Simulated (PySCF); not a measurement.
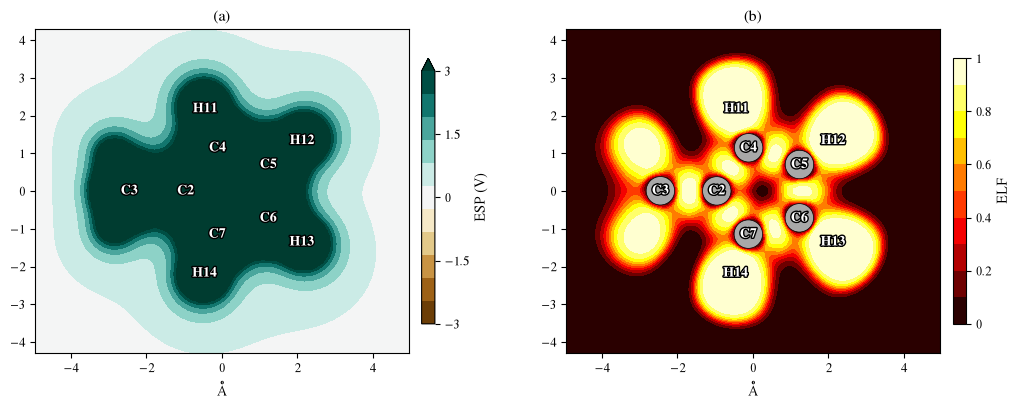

Figure 1: C6H10Hf. (a) electrostatic potential; (b) electron localisation function on the plane of atoms C2, C7 and H14. Grey discs cover the atomic cores in the ELF map.

Geometry: PBE0-D3(BJ)/def2-SVP; core potentials replace the inner electrons of Hf.

All numbers below come from B3LYP/def2-SVPD, SCF density, gas phase, scalar-relativistic core potentials on the heavy atoms in PySCF.

The calculation's input:

```
{"job": {"kind": "uv", "xc": "B3LYP", "basis": "def2-SVPD", "ip": false, "nstates": 10}, "charge": 0, "multiplicity": 1}
Hf    -0.299388    -0.431830    -1.575118
C      0.357685     0.500235     0.646069
C      1.246556     1.700434     0.692715
C     -1.061993     0.505353     0.596505
C     -1.509352    -0.839991     0.546821
C     -0.374182    -1.681382     0.564333
C      0.778207    -0.855320     0.621599
H      2.212265     1.500359     0.206952
H      1.448491     1.989162     1.737063
H      0.780788     2.563540     0.195446
H     -1.693765     1.392176     0.598390
H     -2.546086    -1.169430     0.478096
H     -0.386789    -2.769682     0.519803
H      1.813129    -1.194111     0.642144
H      1.503131    -0.435670    -2.048267
H     -1.119018     1.155969    -2.107321
H     -1.178220    -1.930393    -2.254981
```

Launched as:

```sh
OMP_NUM_THREADS=1 python probes_run.py task.json out
```

Q: What do the fields say about this system?

A: Atoms in the plane: C and H. C–C (1.41 Å): the ELF peaks at about 0.95 between the atoms; localised, covalent bonding. C–H (1.09 Å): the ELF climbs to about 1 towards the hydrogen, as it does in any bond to H; an ordinary covalent bond to hydrogen. C–C (1.49 Å): the ELF peaks at about 0.95 between the atoms (a covalent bond). The potential has no marked negative region in this plane.

The TDDFT B3LYP/def2-SVPD run behind this (17 atoms in its input) took 2.2 min (wall time) on one thread of Intel Xeon at 2.5 GHz, with a peak memory of 1 GiB. The host was shared with other jobs, which can slow a run.
